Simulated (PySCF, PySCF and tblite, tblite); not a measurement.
# C8H9N: a path driven as a shift of bonds, and NMR exchange

How fast is a shift of bonds in C8H9N (`NC1=C[C@H]2C=C[C@H]3[C@@H]1[C@@H]23`), and when do the exchanging lines merge?

Programs: PySCF 2.14.0 with density-fitted response routines of our own, and tblite 0.8.0. All values are computed, except where a source is named. Atoms count from 0 throughout.

### 1 The molecule as given

18 atoms, charge 0, multiplicity 1; geometry from: force field or distance geometry start.

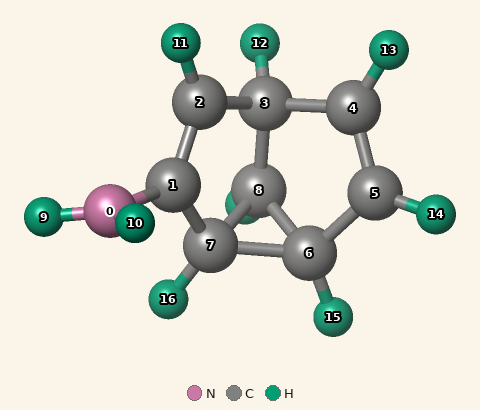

The starting geometry (nitrogen pink, carbon grey, hydrogen teal), atoms numbered.

### 2 GFN2-xTB relaxation, start minimum

Job settings and geometry (Å):

```
{"job": {"xc": "GFN2-xTB", "basis": "xTB", "kind": "relax"}, "charge": 0, "multiplicity": 1}
N      2.457200     1.159600     0.397900
C      1.463100     0.122000     0.216300
C      1.012500    -0.652300     1.195200
C     -0.009100    -1.604700     0.590400
C     -1.311500    -0.878100     0.873100
C     -1.587100    -0.125600    -0.190700
C     -0.581700    -0.232200    -1.251900
C      0.904800    -0.235600    -1.056800
C      0.116800    -1.515100    -0.860900
H      3.451300     0.934000     0.210500
H      2.119800     2.102300     0.706400
H      1.280900    -0.617700     2.253400
H      0.019000    -2.592200     1.073300
H     -1.869100    -0.993500     1.784700
H     -2.477300     0.518000    -0.236900
H     -0.917900    -0.112300    -2.306100
H      1.557100    -0.244200    -1.968400
H      0.300800    -2.318000    -1.555000
```

Run with:

```console
$ OMP_NUM_THREADS=1 python ens_run.py task.json out
```

The driver reads the study from task.json and runs its stages one after another.

The log of the run:

```text
step      E/eV     max force
  0    -667.58869    3.202
  1    -667.97833    1.033
  2    -668.05682    0.667
  3    -668.10065    0.604
  4    -668.13024    0.533
  5    -668.16228    0.435
  6    -668.19042    0.417
  7    -668.21357    0.358
  8    -668.23025    0.290
  9    -668.24076    0.262
 10    -668.24952    0.259
 11    -668.26172    0.324
 12    -668.28261    0.510
 13    -668.30902    0.764
 14    -668.33994    0.590
 15    -668.39851    0.614
 16    -668.40685    1.192
 17    -668.44650    0.454
 18    -668.46264    0.429
 19    -668.47696    0.522
 20    -668.48817    0.462
 21    -668.50634    0.354
 22    -668.52464    0.330
 23    -668.54053    0.337
 24    -668.55355    0.428
 25    -668.56069    0.704
 26    -668.57431    0.306
 27    -668.58239    0.253
 28    -668.59963    0.293
 29    -668.61069    0.400
 30    -668.62549    0.341
 31    -668.63691    0.221
 32    -668.64366    0.478
 33    -668.65483    0.263
 34    -668.66301    0.253
 35    -668.67507    0.314
 36    -668.68196    0.244
 37    -668.69575    0.262
 38    -668.70785    0.374
 39    -668.70750    0.616
 40    -668.72025    0.261
 41    -668.72743    0.309
 42    -668.73811    0.289
 43    -668.74401    0.181
 44    -668.74866    0.175
 45    -668.75118    0.145
 46    -668.75231    0.161
 47    -668.75381    0.092
 48    -668.75469    0.071
 49    -668.75572    0.058
 50    -668.75610    0.073
 51    -668.75643    0.056
 52    -668.75657    0.047
 53    -668.75675    0.032
 54    -668.75694    0.032
 55    -668.75717    0.029
 56    -668.75734    0.023
 57    -668.75746    0.022
 58    -668.75753    0.025
 59    -668.75760    0.022
 60    -668.75765    0.014
 61    -668.75769    0.011
 62    -668.75771    0.013
 63    -668.75773    0.015
 64    -668.75775    0.015
 65    -668.75778    0.012
 66    -668.75780    0.011
 67    -668.75782    0.010
 68    -668.75784    0.011
 69    -668.75787    0.013
 70    -668.75790    0.014
 71    -668.75792    0.013
 72    -668.75794    0.009
 73    -668.75795    0.007
 74    -668.75796    0.006
 75    -668.75796    0.006
 76    -668.75796    0.004
 77    -668.75796    0.004
 78    -668.75797    0.002
```

Relaxing gained 1.169 eV and moved the atoms by 0.39 Å on average (rms).

### 3 Relaxed scan, to the middle

Job settings and geometry (Å):

```
{"job": {"xc": "GFN2-xTB", "basis": "xTB", "coordinate": [["d", [7, 6], 1], ["d", [2, 4], -1]], "kind": "drive"}, "charge": 0, "multiplicity": 1}
N      2.209473     1.276335     0.407011
C      1.434191     0.139162     0.259642
C      0.971954    -0.681433     1.216798
C     -0.033699    -1.651351     0.638054
C     -1.272491    -0.813961     0.838091
C     -1.515708    -0.062112    -0.235412
C     -0.583174    -0.389877    -1.316731
C      0.943478    -0.285107    -1.060941
C      0.214484    -1.580201    -0.870649
H      2.813954     1.485672    -0.373475
H      2.673647     1.353626     1.299270
H      1.129421    -0.578856     2.275492
H     -0.046014    -2.643660     1.084207
H     -1.772192    -0.756997     1.789075
H     -2.275423     0.693121    -0.331699
H     -0.887128    -0.247007    -2.343812
H      1.546402    -0.078734    -1.934847
H      0.378471    -2.464261    -1.465350
```

The log of the run:

```text
point  coordinate     E/eV
  0     -0.571     -668.71656
  1     -0.404     -668.60564
  2     -0.209     -668.46725
  3     -0.000     -668.41048
```

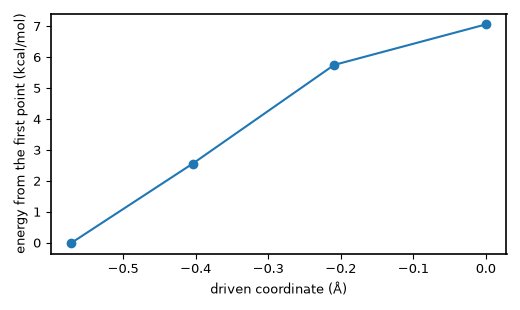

Energy along the scan.

### 4 Relaxed scan, from the middle, back

Job settings and geometry (Å):

```
{"job": {"xc": "GFN2-xTB", "basis": "xTB", "coordinate": [["d", [7, 6], 1], ["d", [2, 4], -1]], "kind": "drive"}, "charge": 0, "multiplicity": 1}
N      2.137770     1.282499     0.424729
C      1.414350     0.113673     0.204375
C      0.715107    -0.591647     1.189531
C     -0.011119    -1.753718     0.579009
C     -1.018470    -0.699776     0.917264
C     -1.471011    -0.067717    -0.240356
C     -0.687420    -0.479271    -1.318585
C      1.047326    -0.370323    -1.056405
C      0.209500    -1.606870    -0.911886
H      2.780069     1.509782    -0.319778
H      2.569372     1.334225     1.335529
H      0.912637    -0.506274     2.243610
H     -0.009870    -2.731271     1.039691
H     -1.523463    -0.661337     1.866301
H     -2.161054     0.755489    -0.261233
H     -0.902896    -0.245784    -2.347366
H      1.541892    -0.095110    -1.972653
H      0.366730    -2.476821    -1.533894
```

The log of the run:

```text
point  coordinate     E/eV
  0     -0.105     -668.42509
  1     -0.209     -668.46774
  2     -0.310     -668.53337
  3     -0.404     -668.60730
  4     -0.488     -668.66866
  5     -0.570     -668.71644
  6     -0.650     -668.74618
  7     -0.728     -668.75637
```

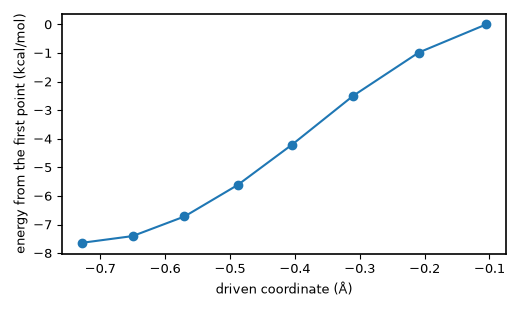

Energy along the scan.

### 5 Relaxed scan, from the middle, on

job is that of step 4.

The log of the run:

```text
point  coordinate     E/eV
  0      0.104     -668.42467
  1      0.208     -668.46734
  2      0.310     -668.53352
  3      0.404     -668.60692
  4      0.488     -668.66911
  5      0.570     -668.71622
  6      0.650     -668.74555
  7      0.729     -668.75682
```

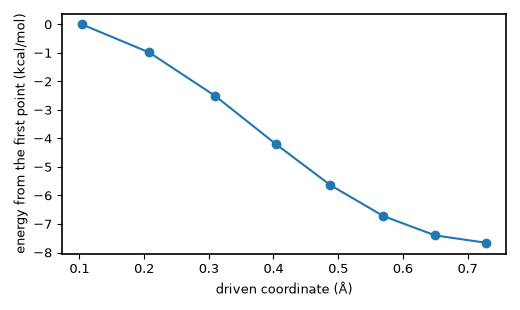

Energy along the scan.

### 6 Nudged elastic band, leg 1

Job settings and geometry (Å):

```
{"job": {"xc": "GFN2-xTB", "basis": "xTB", "kind": "neb"}, "charge": 0, "multiplicity": 1}
N      2.206488     1.277012     0.397870
C      1.430801     0.139701     0.253723
C      0.972269    -0.679993     1.213434
C     -0.034690    -1.651173     0.639116
C     -1.273677    -0.814507     0.841409
C     -1.520345    -0.064105    -0.232300
C     -0.591037    -0.393299    -1.315965
C      0.936267    -0.286416    -1.064915
C      0.209119    -1.582022    -0.870404
H      2.809123     1.485222    -0.384300
H      2.673139     1.354607     1.288798
H      1.133577    -0.576137     2.271477
H     -0.044987    -2.642791     1.086917
H     -1.770752    -0.756664     1.793724
H     -2.280395     0.690989    -0.327363
H     -0.898018    -0.252352    -2.342379
H      1.535969    -0.080437    -1.941200
H      0.372671    -2.467076    -1.463672
```

The log of the run:

```text
image   E - E0 / eV
  0       0.0000
  1       0.0227
  2       0.1800
  3       0.3477
  4       0.1511
  5       0.0176
  6      -0.0000
```

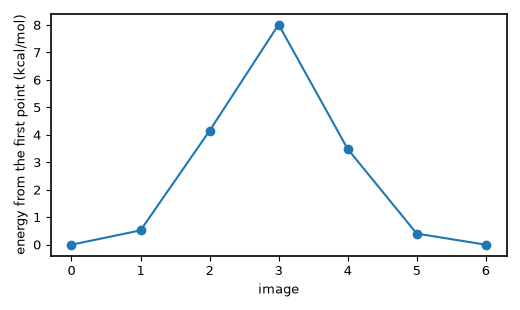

Energy along the band.

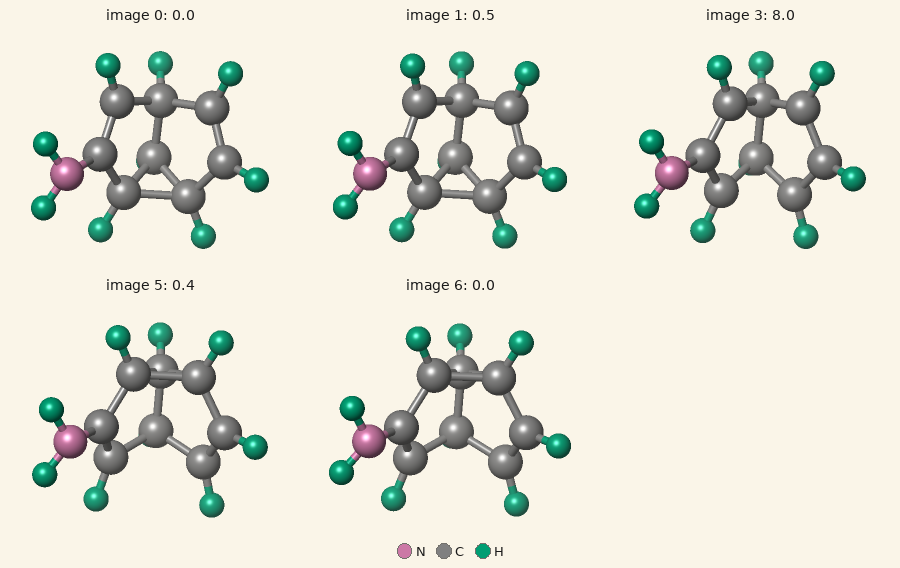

Images along the band, with energies in kcal/mol.

### 7 Saddle search, leg 1

Job settings and geometry (Å):

```
{"job": {"xc": "GFN2-xTB", "basis": "xTB", "kind": "saddle"}, "charge": 0, "multiplicity": 1}
N      1.813403     1.686242     0.429655
C      1.086533     0.519830     0.211725
C      0.383970    -0.183557     1.199264
C     -0.338981    -1.348460     0.588619
C     -1.343642    -0.292821     0.929907
C     -1.800209     0.337570    -0.229539
C     -1.020983    -0.075548    -1.308658
C      0.716948     0.035031    -1.047625
C     -0.120990    -1.201022    -0.902416
H      2.453369     1.912662    -0.317629
H      2.246374     1.740060     1.340001
H      0.586742    -0.101552     2.253557
H     -0.338411    -2.326687     1.048818
H     -1.852649    -0.256562     1.877685
H     -2.488324     1.162646    -0.247751
H     -1.235398     0.156460    -2.338080
H      1.207392     0.307208    -1.966024
H      0.044857    -2.071502    -1.521510
```

The log of the run:

```text
step      E/eV     max force
  0    -668.41029   0.0570
  1    -668.41119   0.0158
  2    -668.41119   0.0000
lowest wavenumbers (cm-1): -429.0 189.6 281.8 306.6 375.1 410.1
```

Point group Cs; 1 imaginary mode, 429i cm⁻¹, carried by C6, C4, C7, C2. Steps downhill from it reached both ends.

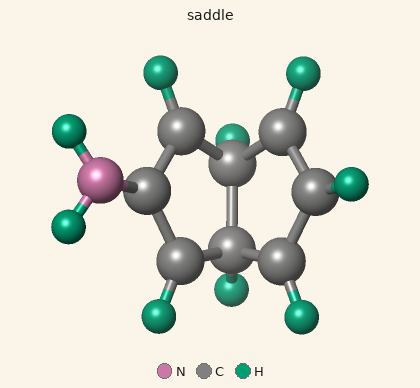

The saddle point.

### 8 DFT refinement, start: PBE0-D3(BJ)/def2-SVP

Job settings and geometry (Å):

```
{"job": {"xc": "PBE0", "basis": "def2-SVP", "kind": "refine"}, "charge": 0, "multiplicity": 1}
N      2.209473     1.276335     0.407011
C      1.434191     0.139162     0.259642
C      0.971954    -0.681433     1.216798
C     -0.033699    -1.651351     0.638054
C     -1.272491    -0.813961     0.838091
C     -1.515708    -0.062112    -0.235412
C     -0.583174    -0.389877    -1.316731
C      0.943478    -0.285107    -1.060941
C      0.214484    -1.580201    -0.870649
H      2.813954     1.485672    -0.373475
H      2.673647     1.353626     1.299270
H      1.129421    -0.578856     2.275492
H     -0.046014    -2.643660     1.084207
H     -1.772192    -0.756997     1.789075
H     -2.275423     0.693121    -0.331699
H     -0.887128    -0.247007    -2.343812
H      1.546402    -0.078734    -1.934847
H      0.378471    -2.464261    -1.465350
```

The log of the run:

```text
step      E/eV     max force
  0     -9912.34025   0.7665
  1     -9912.43324   0.2294
  2     -9912.43671   0.0396
  3     -9912.43681   0.0067
```

It took 80 s on 1 thread of Arm Neoverse V1, shared host; peak memory 0.68 GiB.

Relaxing gained 0.097 eV and moved the atoms by 0.03 Å on average (rms).

DFT refinement, saddle of leg 1: PBE0-D3(BJ)/def2-SVP:

Job settings and geometry (Å):

```
{"job": {"xc": "PBE0", "basis": "def2-SVP", "kind": "refine"}, "charge": 0, "multiplicity": 1}
N      1.803363     1.688727     0.426375
C      1.090440     0.513233     0.208399
C      0.393613    -0.191462     1.196535
C     -0.339631    -1.350367     0.587912
C     -1.341297    -0.291780     0.929600
C     -1.793819     0.342226    -0.227315
C     -1.016244    -0.074129    -1.307692
C      0.720099     0.027190    -1.050638
C     -0.122910    -1.205244    -0.903703
H      2.453910     1.920277    -0.309428
H      2.214530     1.758689     1.345220
H      0.600052    -0.110387     2.249879
H     -0.344996    -2.327702     1.049440
H     -1.846736    -0.251253     1.878879
H     -2.477726     1.170579    -0.246098
H     -1.234421     0.158730    -2.335514
H      1.212855     0.300007    -1.967966
H      0.028920    -2.077334    -1.523884
```

The log of the run:

```text
step      E/eV     max force
  0     -9911.67176   0.7503
  1     -9911.93210   0.4070
  2     -9911.97079   0.1580
  3     -9911.97589   0.0541
  4     -9911.97614   0.0270
  5     -9911.97621   0.0134
```

Run time: 2.1 min. Hardware: 1 thread of Arm Neoverse V1, shared host; peak memory 0.68 GiB.

Relaxing gained 0.304 eV and moved the atoms by 0.11 Å on average (rms).

(Continued in part 2 of 2.)
